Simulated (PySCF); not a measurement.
## Geometry relaxation of GaHClF

- system: GaHClF
- method: PBE0-D3(BJ)/def2-TZVPD geometry optimisation, gas phase (PySCF 2.14.0)

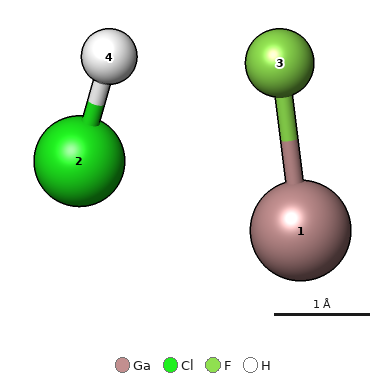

Fig. 1: The input geometry (ball-and-stick view, seen at an oblique angle; atoms are numbered from 1 in the order of the input). Sticks mark near contacts. Bond lengths as drawn: Cl–H 1.26 Å and F–Ga 1.82 Å.

Results in brief:

| quantity | value |
| --- | --- |
| outcome | converged |
| total energy | −2485.125743 hartree |
| dipole moment | 4.48 D |
| point group | Cs |
| hardware | 1 CPU thread, shared host |
| wall time | 1.9 min |
| peak memory | 0.58 GiB |

Input:
```
{"job": {"xc": "PBE0", "basis": "def2-TZVPD", "d3": "d3bj", "grid": 3, "kind": "geom", "shake": 0.01}, "charge": 0, "multiplicity": 1, "parts": [{"atoms": "0-1", "charge": 0, "multiplicity": 1}, {"atoms": "2-3", "charge": 0, "multiplicity": 1}]}
Ga    -1.061936    -0.736805    -0.976143
Cl     0.911629    -0.350857     0.969747
F     -0.613329    -2.427585    -0.459760
H      0.868817    -1.609264     0.931464
```

The first line tells a small driver script what to run in PySCF; the rest is the geometry in Å.

Command:
```bash
OMP_NUM_THREADS=1 python <driver script> task.json out
```

Log:
```
step   0  E = -2485.12002790  max force = 0.021250
step   1  E = -2485.12334062  max force = 0.006969
step   2  E = -2485.12429656  max force = 0.001300
step   3  E = -2485.12504635  max force = 0.003727
step   4  E = -2485.12527671  max force = 0.002220
step   5  E = -2485.12531991  max force = 0.000272
step   6  E = -2485.12534843  max force = 0.001373
step   7  E = -2485.12539230  max force = 0.002850
step   8  E = -2485.12548409  max force = 0.004335
step   9  E = -2485.12552423  max force = 0.005569
step  10  E = -2485.12566710  max force = 0.002053
step  11  E = -2485.12571519  max force = 0.000848
step  12  E = -2485.12546042  max force = 0.004269
step  13  E = -2485.12570143  max force = 0.001849
step  14  E = -2485.12573700  max force = 0.000675
step  15  E = -2485.12574348  max force = 0.000176
optimisation converged
```

Trajectory as extended XYZ (Å, eV, eV/Å), 16 frames, from step=0 to step=15:
```
4
Properties=species:S:1:pos:R:3:forces:R:3 step=0 energy=-67623.56039
Ga   -1.0619   -0.7368   -0.9761   -0.2895  -0.0560  -0.2778
Cl    0.9116   -0.3509    0.9698    0.3994   1.0927   0.3783
F    -0.6133   -2.4276   -0.4598    0.0349  -0.0471   0.0204
H     0.8688   -1.6093    0.9315   -0.1448  -0.9896  -0.1209
4
Properties=species:S:1:pos:R:3:forces:R:3 step=1 energy=-67623.65053
Ga   -1.1568   -0.8583   -1.0267   -0.1055  -0.0089  -0.1040
Cl    0.9731   -0.2569    1.0306    0.0786  -0.3474   0.0817
F    -0.5339   -2.4641   -0.4319    0.0664  -0.0021   0.0684
H     0.8227   -1.5451    0.8931   -0.0395   0.3584  -0.0461
4
Properties=species:S:1:pos:R:3:forces:R:3 step=2 energy=-67623.67654
Ga   -1.1954   -0.8840   -1.0649   -0.0340  -0.0340  -0.0346
Cl    1.0270   -0.2737    1.0847    0.0566  -0.0251   0.0566
F    -0.5115   -2.4429   -0.4084    0.0425   0.0412   0.0449
H     0.7848   -1.5238    0.8538   -0.0651   0.0179  -0.0668
4
Properties=species:S:1:pos:R:3:forces:R:3 step=3 energy=-67623.69694
Ga   -1.2385   -0.9241   -1.1083   -0.0295   0.0189  -0.0286
Cl    1.0962   -0.3139    1.1540    0.0935   0.1913   0.0898
F    -0.4652   -2.3978   -0.3599    0.0303  -0.0185   0.0296
H     0.7124   -1.4887    0.7793   -0.0943  -0.1916  -0.0908
4
Properties=species:S:1:pos:R:3:forces:R:3 step=4 energy=-67623.70321
Ga   -1.2705   -0.9559   -1.1399   -0.0360   0.0182  -0.0343
Cl    1.1506   -0.3504    1.2070    0.0533   0.1077   0.0496
F    -0.4344   -2.3646   -0.3285    0.0138  -0.0117   0.0115
H     0.6593   -1.4535    0.7265   -0.0311  -0.1142  -0.0268
4
Properties=species:S:1:pos:R:3:forces:R:3 step=5 energy=-67623.70439
Ga   -1.2869   -0.9658   -1.1556   -0.0140  -0.0073  -0.0135
Cl    1.1636   -0.3553    1.2185    0.0098   0.0042   0.0081
F    -0.4285   -2.3513   -0.3233   -0.0070   0.0056  -0.0070
H     0.6568   -1.4520    0.7256    0.0111  -0.0025   0.0124
4
Properties=species:S:1:pos:R:3:forces:R:3 step=6 energy=-67623.70516
Ga   -1.3067   -0.9786   -1.1747    0.0041  -0.0269   0.0034
Cl    1.1807   -0.3609    1.2337   -0.0216  -0.0661  -0.0214
F    -0.4262   -2.3380   -0.3212   -0.0231   0.0223  -0.0208
H     0.6571   -1.4471    0.7274    0.0407   0.0706   0.0388
4
Properties=species:S:1:pos:R:3:forces:R:3 step=7 energy=-67623.70636
Ga   -1.3492   -1.0079   -1.2162    0.0231  -0.0422   0.0214
Cl    1.2204   -0.3760    1.2694   -0.0606  -0.1380  -0.0573
F    -0.4257   -2.3090   -0.3196   -0.0412   0.0337  -0.0365
H     0.6594   -1.4316    0.7315    0.0787   0.1466   0.0725
4
Properties=species:S:1:pos:R:3:forces:R:3 step=8 energy=-67623.70886
Ga   -1.4504   -1.0847   -1.3152    0.0327  -0.0470   0.0309
Cl    1.3189   -0.4187    1.3587   -0.1419  -0.2229  -0.1313
F    -0.4364   -2.2365   -0.3258   -0.0265   0.0538  -0.0220
H     0.6728   -1.3846    0.7475    0.1357   0.2161   0.1224
4
Properties=species:S:1:pos:R:3:forces:R:3 step=9 energy=-67623.70995
Ga   -1.6785   -1.3227   -1.5363    0.0106  -0.0089   0.0091
Cl    1.5460   -0.5740    1.5662   -0.2864  -0.2048  -0.2627
F    -0.4769   -1.9977   -0.3562    0.0350   0.0584   0.0395
H     0.7144   -1.2301    0.7915    0.2408   0.1554   0.2141
4
Properties=species:S:1:pos:R:3:forces:R:3 step=10 energy=-67623.71384
Ga   -1.5768   -1.2072   -1.4384    0.0144  -0.0160   0.0135
Cl    1.4359   -0.4969    1.4658   -0.0911  -0.1056  -0.0826
F    -0.4479   -2.1054   -0.3305   -0.0053   0.0208  -0.0018
H     0.6937   -1.3149    0.7682    0.0820   0.1008   0.0710
4
Properties=species:S:1:pos:R:3:forces:R:3 step=11 energy=-67623.71514
Ga   -1.6080   -1.2449   -1.4687    0.0087  -0.0112   0.0078
Cl    1.4645   -0.5232    1.4926   -0.0378  -0.0436  -0.0338
F    -0.4510   -2.0632   -0.3311   -0.0048   0.0188  -0.0017
H     0.6995   -1.2932    0.7723    0.0340   0.0360   0.0276
4
Properties=species:S:1:pos:R:3:forces:R:3 step=12 energy=-67623.70821
Ga   -1.7897   -1.5200   -1.6422   -0.0417   0.0058  -0.0412
Cl    1.6475   -0.7148    1.6624    0.1688   0.1026   0.1577
F    -0.5176   -1.7550   -0.3821    0.0924   0.0332   0.0876
H     0.7648   -1.1347    0.8271   -0.2195  -0.1416  -0.2041
4
Properties=species:S:1:pos:R:3:forces:R:3 step=13 energy=-67623.71477
Ga   -1.7067   -1.3798   -1.5638   -0.0211   0.0071  -0.0209
Cl    1.5599   -0.6179    1.5815    0.0793   0.0658   0.0739
F    -0.4749   -1.9101   -0.3462    0.0369   0.0092   0.0355
H     0.7267   -1.2168    0.7936   -0.0951  -0.0820  -0.0885
4
Properties=species:S:1:pos:R:3:forces:R:3 step=14 energy=-67623.71574
Ga   -1.6666   -1.3256   -1.5256   -0.0086   0.0046  -0.0087
Cl    1.5201   -0.5825    1.5450    0.0347   0.0323   0.0321
F    -0.4594   -1.9679   -0.3334    0.0057  -0.0046   0.0058
H     0.7108   -1.2485    0.7792   -0.0318  -0.0323  -0.0293
4
Properties=species:S:1:pos:R:3:forces:R:3 step=15 energy=-67623.71591
Ga   -1.6433   -1.2919   -1.5032    0.0030  -0.0027   0.0024
Cl    1.4972   -0.5566    1.5235   -0.0047  -0.0083  -0.0046
F    -0.4551   -2.0071   -0.3310   -0.0073   0.0043  -0.0056
H     0.7062   -1.2689    0.7759    0.0090   0.0067   0.0077
```

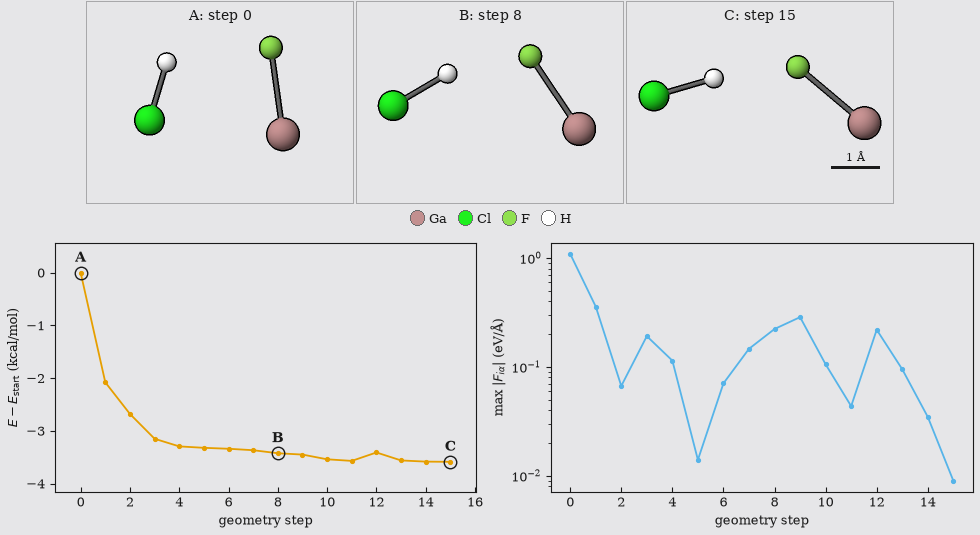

Fig. 2: Frames of the relaxation (ball-and-stick view, seen on its broad side) above the curves, on which the letters mark them (steps are counted from 0).

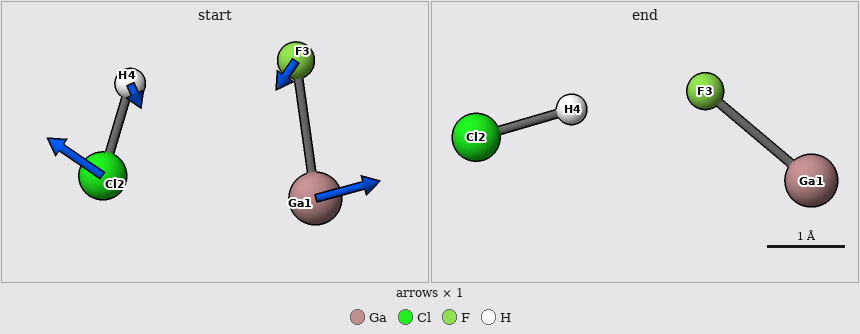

Fig. 3: Before (left) and after (right) the relaxation, at one scale (ball-and-stick view, seen on its broad side). The blue arrows give the displacements, at true length. The largest moves after the best rigid fit, 0.90 Å, are those of Ga1 and Cl2. Largest moves by element: Cl 0.90 Å, Ga 0.89 Å, F 0.49 Å, H 0.37 Å. Among the contacts that change: Cl2–H4 1.260 → 1.301 Å, Ga1–F3 1.824 → 1.816 Å. After 15 geometry steps the energy has fallen by 3.59 kcal/mol. Largest force component: 1.1 eV/Å at the start, 0.009 eV/Å at the end. (Atoms are counted from 1 in the order of the input.)

Hardware used: one thread of Arm Neoverse V2. The machine was shared with other jobs.
